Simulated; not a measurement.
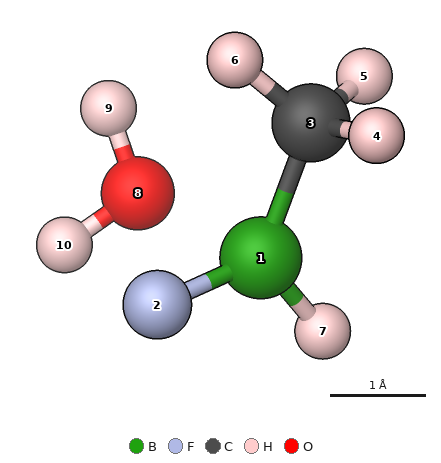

*The input geometry (ball-and-stick view, seen at a tilt; atoms are numbered from 1 in the order of the input).*

Bond lengths as drawn: B–C 1.58 Å, B–F 1.34 Å, B–H 1.20 Å, C–H 1.09 to 1.10 Å and H–O 0.95 Å.

## Nudged elastic band, with input and output: CH6BFO

CH6BFO, computed with RHF/def2-SVP.

One setting was made poor on purpose. It belongs to a series of runs on one base structure; here: band between the two ends. Figures and captions count atoms from 1; the log counts them from 0 in places.

Output
```
Engine: dft, x86_64-unknown-linux-gnu
Functional definition: HF
  exchange = exact_x
  correlation = 0
936 factors; integrals over basis functions are off by at most 5.0e-4 eV
mean field evaluation 1: about -6533.3858 eV, gradient 3.9e1 eV
mean field evaluation 2: about -6533.5006 eV, gradient 3.9e1 eV
mean field evaluation 4: about -6536.7641 eV, gradient 3.2e0 eV
mean field evaluation 8: about -6536.8052 eV, gradient 1.7e-4 eV
mean field -6536.80515957 eV, -240.2231588085 hartree, gradient 3.3e-5 eV, S^2 0.000000; 0 other end points of the search recorded, 0 dependent functions left out
the calculation of the forces begins
reference -6536.80515957 eV, -240.2231588085 hartree; 17, 17 occupied and 69, 69 virtual orbitals, 936 factors
933 factors; integrals over basis functions are off by at most 1.1e-3 eV
mean field evaluation 16: about -6536.7408 eV, gradient 9.3e-1 eV
mean field -6536.74998038 eV, -240.2211310106 hartree, gradient 3.6e-5 eV, S^2 0.000000; 0 other end points of the search recorded, 0 dependent functions left out
[... from here on the field's lines of each further geometry are left out, up to the last ...]
NEB iter   1: max|band force component| = 1.662e1 eV/Å  barrier→ = 6.3890 eV  barrier← = 6.3338 eV  Δτ_max = 0.1961 Å  (173 SCF iters)
NEB iter   2: max|band force component| = 3.872e0 eV/Å  barrier→ = 4.1689 eV  barrier← = 4.1137 eV  Δτ_max = 0.1959 Å  (112 SCF iters)
NEB iter   3: max|band force component| = 3.793e0 eV/Å  barrier→ = 3.4838 eV  barrier← = 3.4286 eV  Δτ_max = 0.2000 Å  (99 SCF iters)
NEB iter   4: max|band force component| = 3.559e0 eV/Å  barrier→ = 2.3503 eV  barrier← = 2.2951 eV  Δτ_max = 0.1976 Å  (106 SCF iters)
NEB iter   5: max|band force component| = 2.009e0 eV/Å  barrier→ = 1.2550 eV  barrier← = 1.1998 eV  Δτ_max = 0.1700 Å  (106 SCF iters)
NEB iter   6: max|band force component| = 1.855e0 eV/Å  barrier→ = 0.7430 eV  barrier← = 0.6878 eV  Δτ_max = 0.1934 Å  (100 SCF iters)
NEB iter   7: max|band force component| = 3.292e0 eV/Å  barrier→ = 0.8113 eV  barrier← = 0.7561 eV  Δτ_max = 0.1002 Å  (103 SCF iters)
NEB iter   8: max|band force component| = 1.149e0 eV/Å  barrier→ = 0.4657 eV  barrier← = 0.4105 eV  Δτ_max = 0.1533 Å  (104 SCF iters)
NEB iter   9: max|band force component| = 8.120e-1 eV/Å  barrier→ = 0.3453 eV  barrier← = 0.2901 eV  Δτ_max = 0.1051 Å  (98 SCF iters)
NEB iter  10: max|band force component| = 3.911e-1 eV/Å  barrier→ = 0.2989 eV  barrier← = 0.2437 eV  Δτ_max = 0.1575 Å  (105 SCF iters)
NEB iter  11: max|band force component| = 4.790e-1 eV/Å  barrier→ = 0.2319 eV  barrier← = 0.1767 eV  Δτ_max = 0.0244 Å  (102 SCF iters)
NEB iter  12: max|band force component| = 1.760e-1 eV/Å  barrier→ = 0.2339 eV  barrier← = 0.1787 eV  Δτ_max = 0.0123 Å  (106 SCF iters)
NEB iter  13: max|band force component| = 4.489e-2 eV/Å  barrier→ = 0.2325 eV  barrier← = 0.1773 eV  Δτ_max = 0.0603 Å  (106 SCF iters)
NEB iter  14: max|band force component| = 6.406e-2 eV/Å  barrier→ = 0.2296 eV  barrier← = 0.1744 eV  Δτ_max = 0.0210 Å  (106 SCF iters)
NEB iter  15: max|band force component| = 3.906e-2 eV/Å  barrier→ = 0.2254 eV  barrier← = 0.1702 eV  Δτ_max = 0.0133 Å  (106 SCF iters)
the calculation of the forces begins
reference -6536.71783234 eV, -240.2199495921 hartree; 17, 17 occupied and 69, 69 virtual orbitals, 937 factors
936 factors; integrals over basis functions are off by at most 3.9e-4 eV
mean field -6536.57721521 eV, -240.2147820079 hartree, gradient 2.7e-5 eV, S^2 0.000000; 1 other end points of the search recorded, 0 dependent functions left out
the calculation of the forces begins
reference -6536.57721521 eV, -240.2147820079 hartree; 17, 17 occupied and 69, 69 virtual orbitals, 936 factors
NEB iter  16: max|band force component| = 1.915e-2 eV/Å  barrier→ = 0.2279 eV  barrier← = 0.1728 eV  Δτ_max = 0.0000 Å  (275 SCF iters)
```

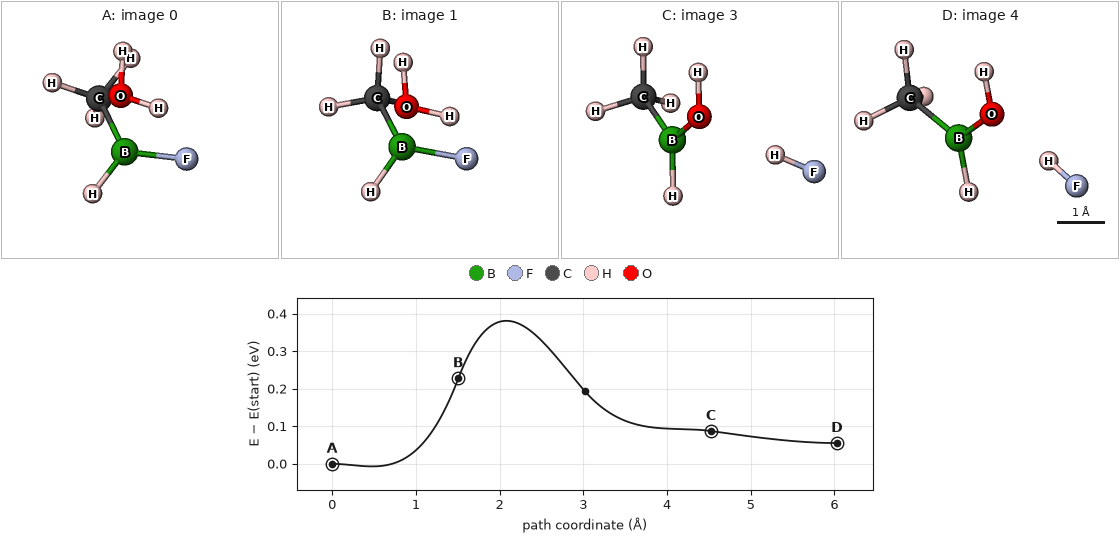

*Images of the last band (counted from 0; ball-and-stick, seen at a tilt) above the energy along the path; the line is a cubic interpolation that uses the forces.*

The highest image is number 1, 0.228 eV above the start and 0.173 eV above the end; the end lies 0.055 eV above the start. The path is 6.03 Å long. The band converged in 16 iterations.

```
Total energy: -6536.57721521 eV, -240.2147820079 hartree
Atom 0 at    -0.019314     0.121473     0.018643 Å, force    -0.054418    -0.312768     0.158114 eV/Å
Atom 1 at    -0.164921    -0.671065     1.161890 Å, force     0.108163    -0.085921    -0.487417 eV/Å
Atom 2 at     1.390786    -0.003500    -0.740173 Å, force    -0.031373    -0.061075     0.051873 eV/Å
Atom 3 at     1.726052    -1.036000    -0.611464 Å, force     0.084451    -0.035129    -0.062911 eV/Å
Atom 4 at     1.322413     0.184243    -1.815363 Å, force    -0.065014     0.050966     0.089266 eV/Å
Atom 5 at     2.196759     0.633631    -0.354072 Å, force    -0.067523    -0.036254     0.075718 eV/Å
Atom 6 at    -1.030779     0.248100    -0.620720 Å, force    -0.029781    -0.032174     0.023063 eV/Å
Atom 7 at    -0.001630     1.623943     0.962070 Å, force    -0.026448     0.006910     0.159452 eV/Å
Atom 8 at     0.867279     1.997490     1.033459 Å, force    -0.016140     0.023204     0.081266 eV/Å
Atom 9 at    -0.211644     1.198185     1.793331 Å, force     0.098084     0.482240    -0.088424 eV/Å
Dipole moment:     0.340006     0.586643     0.349703 e Å
this run last wrote the band of iteration 16 to [file]
```

The last band as extended XYZ (Å, eV, eV/Å)
```
10
Properties=species:S:1:pos:R:3:forces:R:3 image=0 energy=-6536.80516
B     0.0527   -0.2754    0.0143    0.0068  -0.0056   0.0106
F     0.0650   -0.8004    1.2421   -0.0018   0.0047  -0.0182
C     1.4156   -0.1192   -0.7619    0.0005   0.0068   0.0023
H     1.6030   -1.0484   -1.3127   -0.0028  -0.0007   0.0017
H     1.3794    0.6852   -1.4990   -0.0007  -0.0031   0.0027
H     2.2647    0.0388   -0.0928   -0.0026  -0.0013  -0.0021
H    -1.0192   -0.1860   -0.5173    0.0008  -0.0023   0.0042
O    -0.0656    1.9079    0.9240    0.0105   0.0081   0.0290
H     0.7640    2.3515    1.0300   -0.0188  -0.0118  -0.0020
H    -0.3846    1.7425    1.8008    0.0084   0.0052  -0.0283
10
Properties=species:S:1:pos:R:3:forces:R:3 image=1 energy=-6536.57722
B    -0.0193    0.1215    0.0186   -0.0544  -0.3128   0.1581
F    -0.1649   -0.6711    1.1619    0.1082  -0.0859  -0.4874
C     1.3908   -0.0035   -0.7402   -0.0314  -0.0611   0.0519
H     1.7261   -1.0360   -0.6115    0.0845  -0.0351  -0.0629
H     1.3224    0.1842   -1.8154   -0.0650   0.0510   0.0893
H     2.1968    0.6336   -0.3541   -0.0675  -0.0363   0.0757
H    -1.0308    0.2481   -0.6207   -0.0298  -0.0322   0.0231
O    -0.0016    1.6239    0.9621   -0.0264   0.0069   0.1595
H     0.8673    1.9975    1.0335   -0.0161   0.0232   0.0813
H    -0.2116    1.1982    1.7933    0.0981   0.4822  -0.0884
10
Properties=species:S:1:pos:R:3:forces:R:3 image=2 energy=-6536.61105
B     0.0945    0.6478   -0.2841    0.0237   0.1520  -0.0829
F    -0.3593   -0.4756    2.0964   -0.0462   0.0491   0.2252
C     1.4524    0.0651   -0.8307    0.0154   0.0192  -0.0221
H     1.5358   -0.9937   -0.5672   -0.0439   0.0187   0.0019
H     1.4651    0.1150   -1.9226    0.0336  -0.0056  -0.0286
H     2.3378    0.5797   -0.4482    0.0342  -0.0078  -0.0253
H    -0.9711    0.2483   -0.6595    0.0171  -0.0044  -0.0016
O     0.0502    1.6695    0.6239    0.0246  -0.0102  -0.0762
H     0.8974    2.0180    0.8603   -0.0072  -0.0047  -0.0369
H    -0.4277    0.4224    1.9594   -0.0514  -0.2063   0.0466
10
Properties=species:S:1:pos:R:3:forces:R:3 image=3 energy=-6536.71783
B     0.2544    0.4758   -0.3128    0.0004  -0.0101   0.0054
F    -1.1663    0.1886    2.7256   -0.0180   0.0082   0.0197
C     1.5870    0.0450   -1.0361    0.0018   0.0049  -0.0094
H     1.7505   -1.0228   -0.8558    0.0067  -0.0008  -0.0082
H     1.4917    0.1588   -2.1192   -0.0001   0.0039  -0.0038
H     2.4782    0.5850   -0.7063    0.0027   0.0042  -0.0058
H    -0.8094    0.0142   -0.6198    0.0043  -0.0033   0.0005
O     0.2271    1.3710    0.7108    0.0007  -0.0095   0.0040
H     1.0656    1.7426    0.9420    0.0070  -0.0045   0.0015
H    -0.8036    0.7384    2.0992   -0.0054   0.0069  -0.0039
10
Properties=species:S:1:pos:R:3:forces:R:3 image=4 energy=-6536.74998
B     0.4029    0.1714   -0.1719    0.0035  -0.0015  -0.0033
F    -1.7348    0.9753    2.6360   -0.0005   0.0000   0.0006
C     1.6309    0.0990   -1.1593   -0.0033   0.0023   0.0048
H     1.9770   -0.9364   -1.2356   -0.0001  -0.0007  -0.0015
H     1.3136    0.3873   -2.1659    0.0004   0.0005  -0.0006
H     2.4811    0.7242   -0.8742    0.0000  -0.0005   0.0004
H    -0.6058   -0.4464   -0.3728   -0.0004   0.0000   0.0021
O     0.4098    0.9264    0.9577    0.0006   0.0000  -0.0007
H     1.2037    1.4146    1.1186   -0.0003  -0.0003  -0.0007
H    -1.0034    0.9811    2.0950    0.0000   0.0004  -0.0011
```

The run was set up as follows.

Input file
```yaml
crystal:
  periodic: [false, false, false]
  atoms:
    - { symbol: B, position_ang: [0.052734, -0.275382, 0.014303] }
    - { symbol: F, position_ang: [0.064971, -0.800422, 1.242116] }
    - { symbol: C, position_ang: [1.415584, -0.1192, -0.76189] }
    - { symbol: H, position_ang: [1.602965, -1.048405, -1.31266] }
    - { symbol: H, position_ang: [1.379368, 0.685195, -1.498962] }
    - { symbol: H, position_ang: [2.264713, 0.038767, -0.092773] }
    - { symbol: H, position_ang: [-1.019167, -0.18599, -0.517299] }
    - { symbol: O, position_ang: [-0.065552, 1.907925, 0.92399] }
    - { symbol: H, position_ang: [0.763996, 2.351515, 1.029998] }
    - { symbol: H, position_ang: [-0.384611, 1.742497, 1.800777] }
basis:
  gaussian: { orbitals: def2-SVP }
hamiltonian:
  xc: hf
neb:
  order_check: false
  images: 3
  f_tol: 0.03
  max_iterations: 60
  climbing: false
  final_atoms:
    - { symbol: B, position_ang: [0.40289063, 0.17139084, -0.17188328] }
    - { symbol: F, position_ang: [-1.73482204, 0.97525217, 2.63598318] }
    - { symbol: C, position_ang: [1.63089252, 0.09904368, -1.15928629] }
    - { symbol: H, position_ang: [1.97701904, -0.93640731, -1.23562421] }
    - { symbol: H, position_ang: [1.31359718, 0.38727052, -2.16586758] }
    - { symbol: H, position_ang: [2.48105191, 0.72422182, -0.87424657] }
    - { symbol: H, position_ang: [-0.60578307, -0.44641511, -0.37278543] }
    - { symbol: O, position_ang: [0.40978219, 0.92643717, 0.95772334] }
    - { symbol: H, position_ang: [1.20373149, 1.41456001, 1.11858982] }
    - { symbol: H, position_ang: [-1.00335884, 0.98114621, 2.09499701] }
  initial_path:
    images:
      - { positions_ang: [[0.052734, -0.275382, 0.014303], [0.064971, -0.800422, 1.242116], [1.415584, -0.1192, -0.76189], [1.602965, -1.048405, -1.31266], [1.379368, 0.685195, -1.498962], [2.264713, 0.038767, -0.092773], [-1.019167, -0.18599, -0.517299], [-0.065552, 1.907925, 0.92399], [0.763996, 2.351515, 1.029998], [-0.384611, 1.742497, 1.800777]] }
      - { positions_ang: [[0.02002503, -0.12710785, 0.00105143], [0.01088238, -0.39136348, 1.44981665], [1.40104204, -0.07184076, -0.77437172], [1.64312629, -1.06468725, -1.13325669], [1.33232867, 0.58755426, -1.63208078], [2.21388518, 0.26228139, -0.13623503], [-1.02535232, -0.06420048, -0.57157433], [0.02186476, 1.77270317, 0.72833543], [0.62784353, 2.00081915, 1.24872627], [-0.17064456, 1.39234185, 1.64718877]] }
      - { positions_ang: [[-0.01268393, 0.0211663, -0.01220014], [-0.04320623, 0.01769505, 1.65751731], [1.38650008, -0.02448153, -0.78685344], [1.68328758, -1.0809695, -0.95385337], [1.28528934, 0.48991351, -1.76519957], [2.16305735, 0.48579578, -0.17969705], [-1.03153764, 0.05758904, -0.62584967], [0.10928151, 1.63748135, 0.53268086], [0.49169105, 1.6501233, 1.46745453], [0.04332188, 1.0421867, 1.49360054]] }
      - { positions_ang: [[0.19510335, 0.09627857, -0.09204171], [-0.88901413, 0.49647361, 2.14675025], [1.5086963, 0.03728108, -0.97306986], [1.83015331, -1.00868841, -1.09473879], [1.29944326, 0.43859202, -1.96553358], [2.32205463, 0.6050088, -0.52697181], [-0.81866036, -0.19441304, -0.49931755], [0.25953185, 1.28195926, 0.7452021], [0.84771127, 1.53234166, 1.29302218], [-0.48001848, 1.01166646, 1.79429877]] }
      - { positions_ang: [[0.40289063, 0.17139084, -0.17188328], [-1.73482204, 0.97525217, 2.63598318], [1.63089252, 0.09904368, -1.15928629], [1.97701904, -0.93640731, -1.23562421], [1.31359718, 0.38727052, -2.16586758], [2.48105191, 0.72422182, -0.87424657], [-0.60578307, -0.44641511, -0.37278543], [0.40978219, 0.92643717, 0.95772334], [1.20373149, 1.41456001, 1.11858982], [-1.00335884, 0.98114621, 2.09499701]] }
```

Launched with:
```bash
dft run input.yaml --threads 1 --pin off --max-ram 2048MiB --backend cpu --events-out ev --progress --plain --runs-dir out
```

Summary

```csv
quantity,value
outcome,converged
"highest image above the start",0.228 eV
"highest image above the end",0.173 eV
hardware,"1 thread of Intel Xeon (Granite Rapids), 32 GiB of memory available, shared host"
wall time,44 s
peak memory,0.16 GiB
```

Notes

A deliberately poor setting: few images. Whether the highest image is a saddle point, and of what order, was not checked.
